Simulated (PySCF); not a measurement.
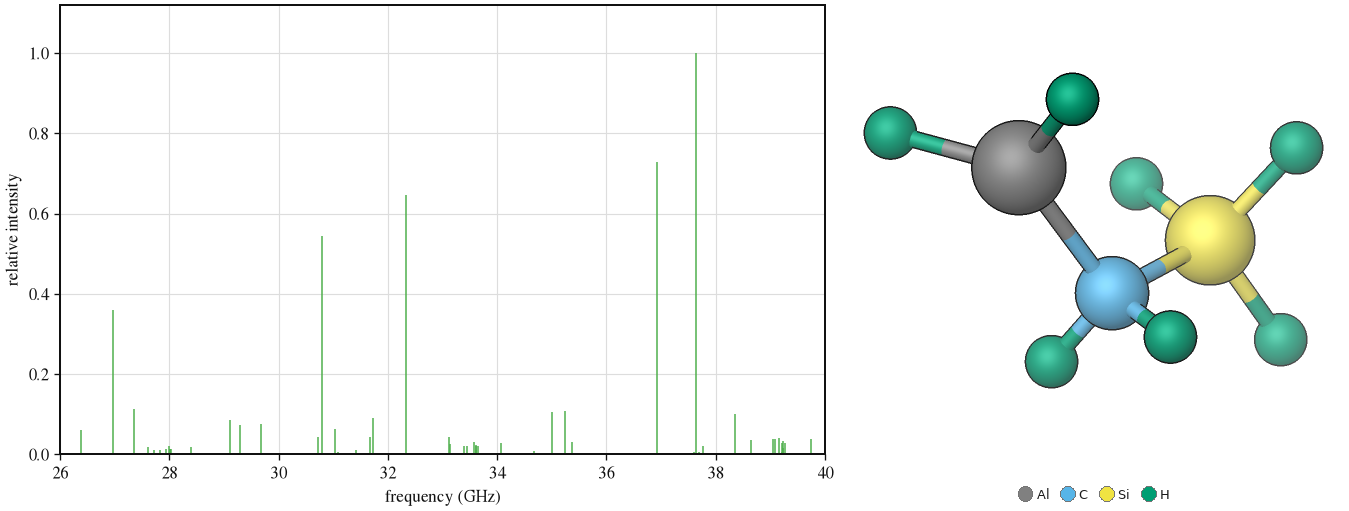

CH₇AlSi, SMILES [AlH2][CH2][SiH3], singlet. Simulated rotational absorption lines between 26 and 40 GHz at 10 K: rigid rotor with the equilibrium constants and dipole of one optimised conformer (PBE0-D3(BJ)/def2-SVP, PySCF 2.14.0), commonest isotopes; no centrifugal distortion, hyperfine structure, internal rotation or nuclear-spin weights; lines within 1 MHz of each other are summed.

**What are the rotational constants, and what kind of rotor is it?**

Rotational constants A, B, C = 18.80, 2.880, 2.723 GHz; Ray's κ = −0.98, a near-prolate asymmetric top.

**Which dipole components drive the lines?**

|μa|, |μb|, |μc| = 0.14, 1.00, 0.01 D; b-type lines carry 90 % of the intensity in this range.

Caveats: coarse grid, loose stop and no frequency check, small forces are noise and the end may be a saddle.

The PBE0-D3(BJ)/def2-SVP geometry optimisation behind this (10 atoms in its input) took 41 s of wall time on one thread of Arm Neoverse V1, with a peak memory of 0.37 GiB. The host was shared, so the time is rough.
